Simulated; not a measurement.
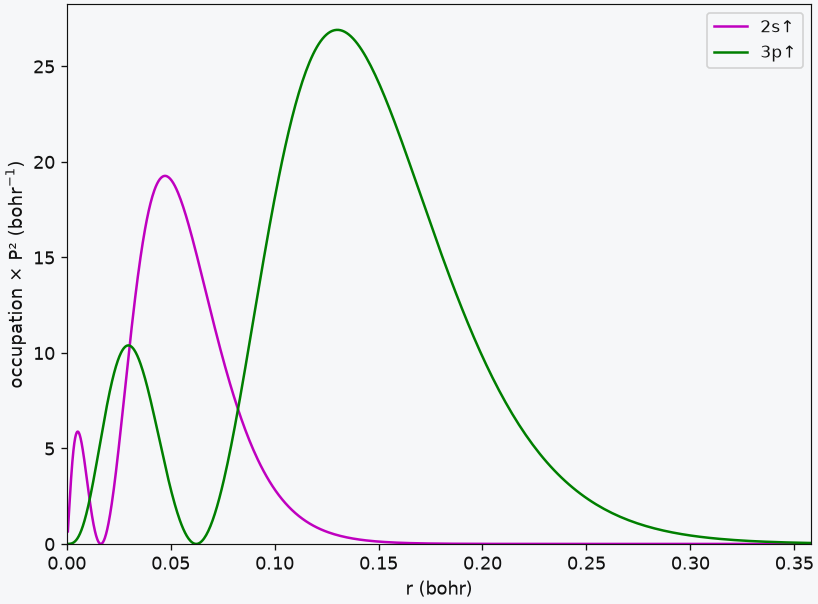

The neptunium ion Np⁷⁸⁺ in the configuration [Ne] 3s2 3p3 (high spin). Computed with the in-house radial solver: scalar-relativistic Kohn-Sham, BLYP, spin-polarised, spherical densities, finite nucleus.

```
Z 93
configuration [Ne] 3s2 3p3 4s0 3d0 4p0
relativity scalar-relativistic
functional b88,lyp
spin polarised
nucleus finite rms 5.7436 fm
c 137.035999084
```

The plot shows the radial probability densities P² of 2s up and 3p up, each times its occupation.

Q: Read the plot.

Answer: 2s up: outer maximum at 0.0473 bohr, ⟨r⟩ = 0.0559 bohr, 1 node, eigenvalue −29.42 keV; 3p up: outer maximum at 0.130 bohr, ⟨r⟩ = 0.138 bohr, 1 node, eigenvalue −10.71 keV.

Time and hardware: the run behind this took 0.12 s on one thread (processor not recorded).
